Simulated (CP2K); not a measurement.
**B3LYP/6-31G(d) (spherical functions) run of SiH4O3 (SMILES O[SiH](O)O)**

What is the energy change on altering one bond length of SiH4O3 at B3LYP/6-31G* (spherical functions)? 

The calculation is run with CP2K 2026.2.

3 further runs of the same task are left out: 1 that didn't finish, 2 set aside as unsound or not needed. Runs told in other sessions of the task aren't counted.

### Step 1. The structure to begin with

SiH4O3: 8 atoms, total charge 0, spin state singlet. SMILES: `O[SiH](O)O`. The coordinates come from a PBE0-D4/def2-TZVP relaxation. This is one conformer, not always the lowest.

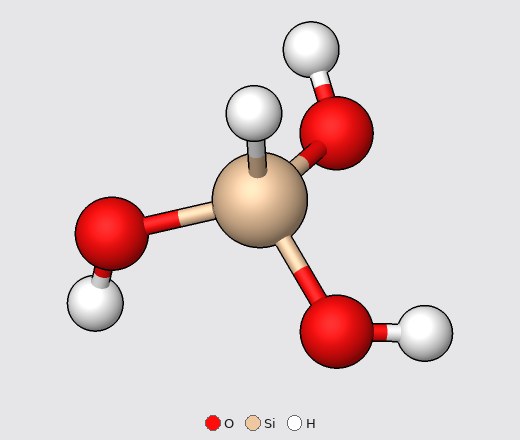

Viewed from a chosen angle; oxygen red, silicon light orange, hydrogen white.

### Step 2. A single-point energy at B3LYP/6-31G(d) (spherical functions)

qs.inp

```
&FORCE_EVAL
 METHOD QS
 &DFT
  BASIS_SET_FILE_NAME ./6_31gs.basis
  POTENTIAL_FILE_NAME POTENTIAL
  &QS
   METHOD GAPW
   EPS_DEFAULT 1.0E-10
  &END QS
  &MGRID
   CUTOFF 280
   REL_CUTOFF 50
   NGRIDS 4
  &END MGRID
  &POISSON
   PERIODIC NONE
   POISSON_SOLVER WAVELET
  &END POISSON
  &SCF
   SCF_GUESS ATOMIC
   EPS_SCF 1.0E-07
   MAX_SCF 80
   ADDED_MOS 3
   &DIAGONALIZATION
    ALGORITHM STANDARD
   &END DIAGONALIZATION
   &MIXING
    METHOD DIRECT_P_MIXING
    ALPHA 0.4
   &END MIXING
  &END SCF
  &XC
   &XC_FUNCTIONAL
    &HYB_GGA_XC_B3LYP
    &END HYB_GGA_XC_B3LYP
   &END XC_FUNCTIONAL
   &HF
    FRACTION 0.2
    &SCREENING
     EPS_SCHWARZ 1.0E-10
    &END SCREENING
    &MEMORY
     MAX_MEMORY 1050
    &END MEMORY
   &END HF
  &END XC
  &PRINT
   &MOMENTS
    PERIODIC F
    REFERENCE COM
    MAX_MOMENT 1
   &END MOMENTS
   &MO ON
    ENERGIES T
    OCCUPATION_NUMBERS T
    NDIGITS 6
    &EACH
     QS_SCF 0
    &END EACH
    ADD_LAST NUMERIC
   &END MO
   &LOWDIN ON
   &END LOWDIN
   &HIRSHFELD OFF
   &END HIRSHFELD
  &END PRINT
 &END DFT
 &SUBSYS
  &CELL
   ABC 13.4 13.4 13.4
   PERIODIC NONE
  &END CELL
  &COORD
   O      6.435850     8.224750     6.226250
   Si     6.206350     6.688550     6.720450
   O      7.547250     5.744850     6.647750
   O      5.127150     5.966250     5.729950
   H      6.554750     8.375750     5.286750
   H      5.735150     6.815350     8.113250
   H      8.272850     5.950950     7.238050
   H      5.236250     5.024250     5.591550
  &END COORD
  &KIND O
   BASIS_SET 6-31Gs
   POTENTIAL ALL
   LEBEDEV_GRID 194
   RADIAL_GRID 100
  &END KIND
  &KIND Si
   BASIS_SET 6-31Gs
   POTENTIAL ALL
   LEBEDEV_GRID 194
   RADIAL_GRID 100
  &END KIND
  &KIND H
   BASIS_SET 6-31Gs
   POTENTIAL ALL
   LEBEDEV_GRID 194
   RADIAL_GRID 100
  &END KIND
 &END SUBSYS
&END FORCE_EVAL
&GLOBAL
 PROJECT_NAME qs
 RUN_TYPE ENERGY
 PRINT_LEVEL MEDIUM
&END GLOBAL
```

The run is started by

```console
$ OMP_NUM_THREADS=1 cp2k.psmp qs.inp > qs.out
```

The log of the run:

```text
CP2K| version string:                                       CP2K version 2026.2
[...]
 GLOBAL| Method name                                                        CP2K
[...]
 GLOBAL| Run type                                                         ENERGY
[...]
 DFT| Spin restricted Kohn-Sham (RKS) calculation                            RKS
 DFT| Multiplicity                                                             1
[...]
 DFT| Charge                                                                   0
[...]
 FUNCTIONAL| HYB_GGA_XC_B3LYP:
[...]
 QS| Method:                                                                GAPW
[...]
 QS| Density cutoff [a.u.]:                                                140.0
[...]
 QS| Relative density cutoff [a.u.]:                                        25.0
[...]
                             - Atoms:                                          8
[...]
                             - Spherical basis functions:                     68
[...]
 Number of electrons:                                                         42
[...]
     1 P_Mix/Diag. 0.40E+00    4.3     0.54951298      -518.2015301665 -5.18E+02
[...]
    14 DIIS/Diag.  0.21E-06    2.1     0.00000007      -517.6846213179  1.14E-13
  *** SCF run converged in    14 steps ***
[...]
  Overlap energy of the core charge distribution:               0.00000031145054
  Self energy of the core charge distribution:               -350.03266376381072
  Core Hamiltonian energy:                                   -178.56174511951104
  Hartree energy:                                              98.30480726811493
  Exchange-correlation energy:                                -14.67555640576414
  Hartree-Fock Exchange energy:                                -9.33585591008403
[...]
                     Mulliken Population Analysis
 #  Atom  Element  Kind  Atomic population                           Net charge
       1     O        1          8.693394                             -0.693394
       2     Si       2         13.051520                              0.948480
       3     O        1          8.716178                             -0.716178
       4     O        1          8.706432                             -0.706432
       5     H        3          0.569799                              0.430201
       6     H        3          1.120358                             -0.120358
       7     H        3          0.572944                              0.427056
       8     H        3          0.569375                              0.430625
 # Total charge                             42.000000                 -0.000000
[...]
  Dipole moment [Debye]
    X=  0.1484041E+01 Y= -0.9297759E+00 Z= -0.2408871E+00  Total=      1.7677352
 ENERGY| Total FORCE_EVAL ( QS ) energy [hartree]           -517.684621317864753
[...]
```

It took 33 s on 1 thread of Arm Neoverse V2, shared host; peak memory 0.97 GiB.

### Step 3. The distorted shape at the same level

molecule.inp

```
&GLOBAL
  PROJECT molecule
  RUN_TYPE ENERGY
  PRINT_LEVEL MEDIUM
&END GLOBAL
&FORCE_EVAL
  METHOD Quickstep
  &DFT
    BASIS_SET_FILE_NAME ./6_31gs.basis
    POTENTIAL_FILE_NAME POTENTIAL
    CHARGE 0
    MULTIPLICITY 1
    &QS
      METHOD GAPW
      EPS_DEFAULT 1.0E-10
    &END QS
    &MGRID
      CUTOFF 280
      REL_CUTOFF 50
      NGRIDS 4
    &END MGRID
    &POISSON
      PERIODIC NONE
      POISSON_SOLVER WAVELET
    &END POISSON
    &SCF
      SCF_GUESS ATOMIC
      EPS_SCF 1.0E-07
      MAX_SCF 150
      ADDED_MOS 5
      &DIAGONALIZATION
        ALGORITHM STANDARD
      &END DIAGONALIZATION
      &MIXING
        METHOD DIRECT_P_MIXING
        ALPHA 0.4
      &END MIXING
    &END SCF
    &XC
      &XC_FUNCTIONAL
        &HYB_GGA_XC_B3LYP
        &END HYB_GGA_XC_B3LYP
      &END XC_FUNCTIONAL
      &HF
        FRACTION 0.2
        &SCREENING
          EPS_SCHWARZ 1.0E-10
          SCREEN_ON_INITIAL_P F
        &END SCREENING
        &INTERACTION_POTENTIAL
          POTENTIAL_TYPE COULOMB
        &END INTERACTION_POTENTIAL
        &MEMORY
          MAX_MEMORY 1050
        &END MEMORY
      &END HF
    &END XC
    &PRINT
      &MOMENTS
        PERIODIC F
        REFERENCE COM
        MAX_MOMENT 1
      &END MOMENTS
      &MO ON
        ENERGIES T
        OCCUPATION_NUMBERS T
        NDIGITS 6
        &EACH
          QS_SCF 0
        &END EACH
        ADD_LAST NUMERIC
      &END MO
      &LOWDIN ON
      &END LOWDIN
      &HIRSHFELD OFF
      &END HIRSHFELD
      &MO_MOLDEN ON
        NDIGITS 8
      &END MO_MOLDEN
    &END PRINT
  &END DFT
  &SUBSYS
    &CELL
      ABC [angstrom] 13.4 13.4 13.4
      PERIODIC NONE
    &END CELL
    &COORD
      SCALED T
      O    0.47622604   0.61378731   0.46464552
      Si   0.45909918   0.49914552   0.50152612
      O    0.55916634   0.42872015   0.49610075
      O    0.37856187   0.44524254   0.42760821
      H    0.48509918   0.62505597   0.39453358
      H    0.42393500   0.50860821   0.60546642
      H    0.62143813   0.44640791   0.54676097
      H    0.38670366   0.37494403   0.41727985
    &END COORD
    &KIND O
      BASIS_SET 6-31Gs
      POTENTIAL ALL
      LEBEDEV_GRID 194
      RADIAL_GRID 100
    &END KIND
    &KIND Si
      BASIS_SET 6-31Gs
      POTENTIAL ALL
      LEBEDEV_GRID 194
      RADIAL_GRID 100
    &END KIND
    &KIND H
      BASIS_SET 6-31Gs
      POTENTIAL ALL
      LEBEDEV_GRID 194
      RADIAL_GRID 100
    &END KIND
  &END SUBSYS
&END FORCE_EVAL
```

The run is started by

```console
$ OMP_NUM_THREADS=1 cp2k.psmp -i molecule.inp > molecule.out 2>&1
```

The log of the run (excerpt; [...] marks lines left out):

```text
CP2K| version string:                                       CP2K version 2026.2
[...]
 GLOBAL| Method name                                                        CP2K
[...]
 GLOBAL| Run type                                                         ENERGY
[...]
 DFT| Spin restricted Kohn-Sham (RKS) calculation                            RKS
 DFT| Multiplicity                                                             1
[...]
 DFT| Charge                                                                   0
[...]
 FUNCTIONAL| HYB_GGA_XC_B3LYP:
[...]
 QS| Method:                                                                GAPW
[...]
 QS| Density cutoff [a.u.]:                                                140.0
[...]
 QS| Relative density cutoff [a.u.]:                                        25.0
[...]
                             - Atoms:                                          8
[...]
                             - Spherical basis functions:                     68
[...]
 Number of electrons:                                                         42
[...]
     1 P_Mix/Diag. 0.40E+00    4.3     0.54470461      -518.1256263146 -5.18E+02
[...]
    14 DIIS/Diag.  0.81E-07    2.1     0.00000003      -517.6722312468 -4.55E-13
  *** SCF run converged in    14 steps ***
[...]
  Overlap energy of the core charge distribution:               0.00000025437740
  Self energy of the core charge distribution:               -350.03266376381072
  Core Hamiltonian energy:                                   -178.75100136491943
  Hartree energy:                                              98.45600031189996
  Exchange-correlation energy:                                -14.63278277519739
  Hartree-Fock Exchange energy:                                -9.32238034787695
[...]
                     Mulliken Population Analysis
 #  Atom  Element  Kind  Atomic population                           Net charge
       1     O        1          8.693989                             -0.693989
       2     Si       2         13.047675                              0.952325
       3     O        1          8.697817                             -0.697817
       4     O        1          8.705365                             -0.705365
[...]
  Dipole moment [Debye]
    X=  0.1588899E+01 Y= -0.9295837E+00 Z= -0.1749296E+00  Total=      1.8491423
 ENERGY| Total FORCE_EVAL ( QS ) energy [hartree]           -517.672231246769456
[...]
```

Run time: 33 s. Hardware: 1 thread of Arm Neoverse V2, shared host; peak memory 0.97 GiB.

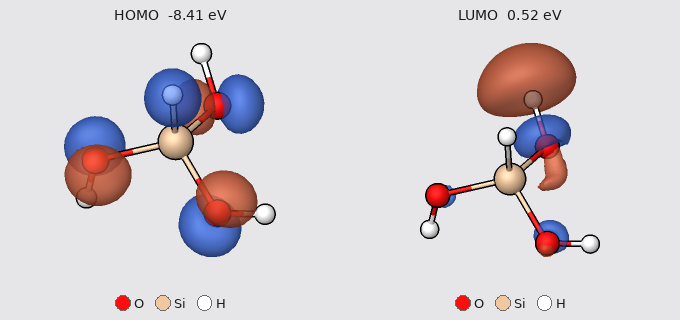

Frontier orbitals of this run, surfaces at ±0.2 Å^-3/2.

### Step 4. What came out

At B3LYP/6-31G* (spherical functions):

| quantity | value |
| --- | --- |
| first shape: total energy | -517.68462 Eh |
| first shape: dipole moment | 1.77 D |
| first shape: HOMO energy | -8.46 eV |
| first shape: LUMO energy | 1.28 eV |
| first shape: HOMO–LUMO gap | 9.74 eV |
| distorted shape: total energy | -517.67223 Eh |
| distorted shape: dipole moment | 1.85 D |
| distorted shape: HOMO energy | -8.41 eV |
| distorted shape: LUMO energy | 0.52 eV |
| distorted shape: HOMO–LUMO gap | 8.93 eV |
| energy change with the O3–H7 bond stretched from 0.958 to 1.102 Å | 0.337 eV |

In words: With the O3–H7 bond stretched from 0.958 to 1.102 Å the energy rises by 0.34 eV (32.5 kJ/mol). The first shape isn't relaxed at this level, so the change isn't measured from a minimum.
